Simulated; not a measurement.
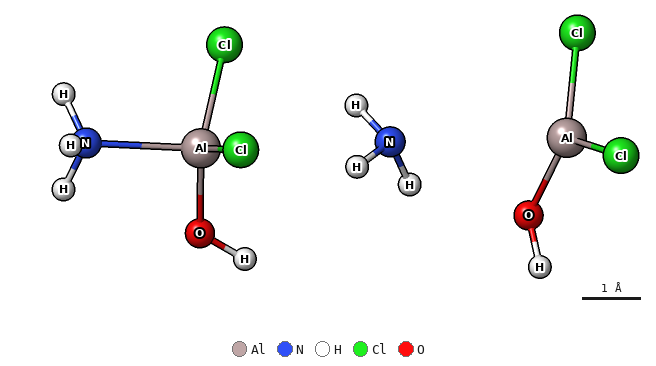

Two geometries of AlNH4OCl2, drawn at one scale. One is the start of a relaxation, the other its converged end. The picture is a ball-and-stick view, seen face on.

Theory: RKS B3LYP/def2-SVP. Set-up: no spin polarisation; force threshold 0.03 eV/Å; at most 50 steps.

### Which one is relaxed?

The left one is the relaxed one. The run was meant to prepare an end point of a later path (reaction) calculation, from a guessed geometry; whether the relaxed structure still is that end point isn't judged here. The energy falls by 1.241 eV in 10 geometry steps. Largest force component: 1.1 eV/Å at the start, 0.0043 eV/Å at the end. The atom that moves furthest after the best rigid fit is a Cl atom (0.94 Å). By element the largest moves are Cl 0.94 Å, H 0.84 Å, Al 0.69 Å, N 0.43 Å, O 0.31 Å. Some distances before and after: Al–N 3.098 → 2.013 Å, Al–Cl 2.095 → 2.140 Å, Al–O 1.751 → 1.720 Å, H–N 1.040 → 1.025 Å. New bonds form, among them: Al–N (3.10 → 2.01 Å). Among the angles between lasting bonds that change: Cl–Al–Cl 120.7° → 114.8°, Al–O–H 119.6° → 124.7°, Cl–Al–O 120.3° → 118.3°. Among other motions, groups turn about Al–O by about 75°.

Limits of the set-up: the start holds two separate molecules, 2.2 Å apart at their closest, whose relative position is a soft coordinate and is computed without a dispersion correction.

Timing: the B3LYP/def2-SVP relaxation behind this (9 atoms in its input) took 31 s on 2 threads of Arm Neoverse V2, with a peak memory of 0.22 GiB. Launch command: `dft run input.yaml --threads 2 --pin off --max-ram 3072MiB --backend cpu --events-out ev --progress --plain --runs-dir out`. The host was shared, and the program was a development build.
